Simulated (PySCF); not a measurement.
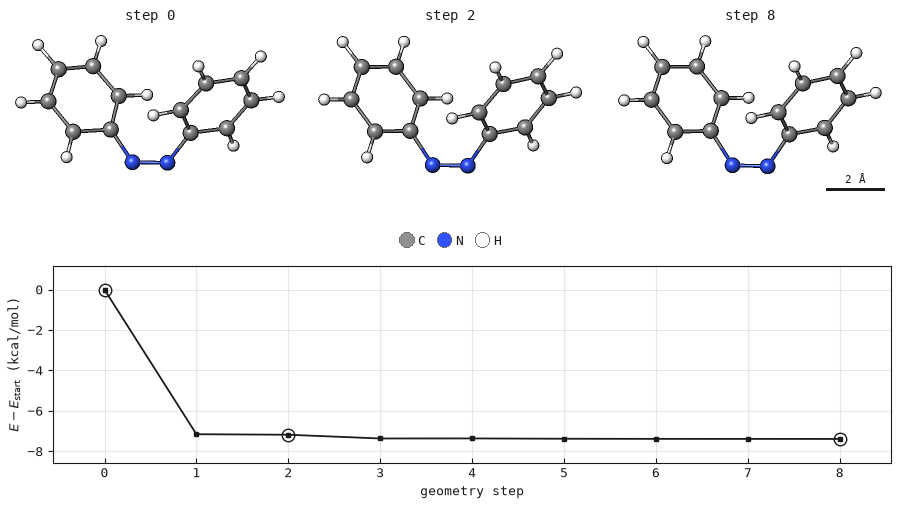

Frames of a relaxation of C$_{12}$H$_{10}$N$_{2}$, marked on the history of the run. A ball-and-stick model, seen at a tilt.

The start comes from GFN2-xTB. Its atoms were then displaced at random by about 0.01 Å.

Theory: PBE0-D3(BJ)/def2-SVP geometry optimisation, gas phase (PySCF). 

**What happens along the run?**

An H atom moves most after the best rigid fit: 0.24 Å. Largest moves by element: H 0.24 Å, C 0.16 Å, N 0.12 Å. Near-neighbour distances that change, for instance: C–N 1.370 → 1.420 Å, C–C 1.439 → 1.399 Å, C–C 1.365 → 1.395 Å, C–N 1.390 → 1.420 Å. Among the angles between lasting bonds that change: N–N–C 127.2° → 123.5°, C–C–C 116.4° → 120.0°, C–C–C 122.6° → 119.8°. Over 8 geometry steps the energy falls by 7.39 kcal/mol. From step 0 to 2: an H atom moves most (0.20 Å), energy −7.18 kcal/mol. From step 2 to 8: an H atom moves most (0.08 Å), energy −0.21 kcal/mol.

The PBE0-D3(BJ)/def2-SVP geometry optimisation behind this (24 atoms in its input) took 3.2 min of wall time on 2 threads of Intel Xeon Platinum 8488C, with a peak memory of 1.5 GiB. The host was shared with other jobs, which can slow a run.
